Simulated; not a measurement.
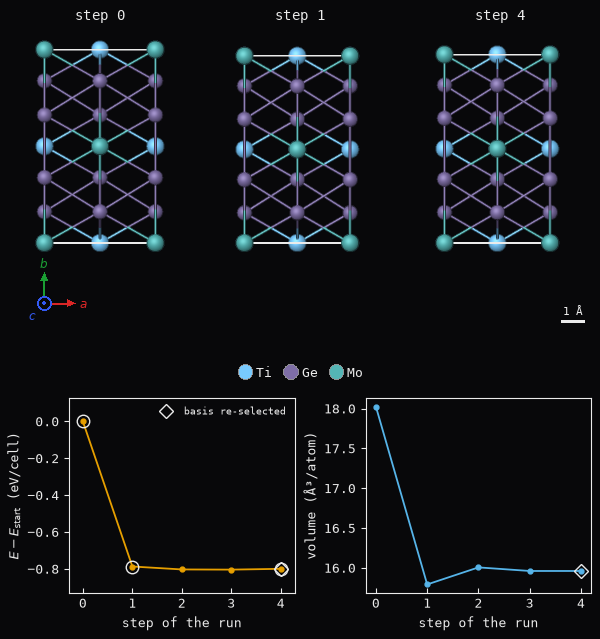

Frames of a relaxation of solid Ti2Ge6Mo (a generated structure, set up in Fmmm) (coarse preliminary run), marked on the history of the run. Style: ball-and-stick. Shown: the conventional cell (4 times the calculation's cell), along the c axis. Lengths and directions refer to the drawn axes.

Computed with an electronic-structure code, DFT PBE, scalar-relativistic, plane waves, PAW. Settings: plane-wave cutoff 420 eV; k-point mesh 4 × 4 × 4; occupations gaussian; smearing width 0.1 eV; no spin polarisation; cell and atoms relaxed; force threshold 0.04 eV/Å; at most 70 steps.

Question: What happens along the run?

Answer: The energy falls by 0.799 eV per cell of the calculation in 3 accepted moves (4 points after the start). The largest force component goes from 0.26 to 0.01 eV/Å. Pressure: −11.60 GPa at the start and −0.01 GPa at the end. The SCF was repeated once at an unchanged geometry on a basis and grid sized afresh for the cell, which shifted the energy by 4.3 meV per cell of the calculation at most. The largest moves relative to the cell, 0.040 Å, are those of Ti atoms. By element the largest moves are Ti 0.040 Å, Ge 0.027 Å. Mo stays in place. The drawn cell changes as follows: a 4.988 → 4.750 Å (−4.8 %), b 8.696 → 8.473 Å (−2.6 %), c 14.963 → 14.278 Å (−4.6 %); the volume changes by −11.4 %. Among the contacts that change: Ge–Ge 2.929 → 2.785 Å, Ge–Mo 2.863 → 2.725 Å, Ge–Ti 2.863 → 2.736 Å, Ge–Ti 2.863 → 2.782 Å. The space group stays Fmmm (No. 69). The run took 100 s on 1 thread of Intel(R) Xeon(R) Processor @ 2.70GHz (shared host), peak memory 0.61 GiB. Energy changes below include the shifts from bases selected anew. From step 0 to 1: Ge atoms move most (0.03 Å), volume −12.4 %, energy −0.787 eV per cell of the calculation. From step 1 to 4: Ge atoms move most (0.02 Å), volume +1.1 %, energy −12.6 meV per cell of the calculation.

| step | E − E(0), meV/atom | largest force component, eV/Å | pressure, GPa | volume, Å³/atom | note |
| --- | --- | --- | --- | --- | --- |
| 0 | 0.00 | 0.2557 | -11.60 | 18.025 |  |
| 1 | -87.40 | 0.1823 | 1.61 | 15.793 |  |
| 2 | -89.17 | 0.0355 | -0.35 | 16.007 |  |
| 3 | -89.28 | 0.0102 | -0.02 | 15.962 |  |
| 4 | -88.80 | 0.0104 | -0.01 | 15.962 | same geometry, new basis |
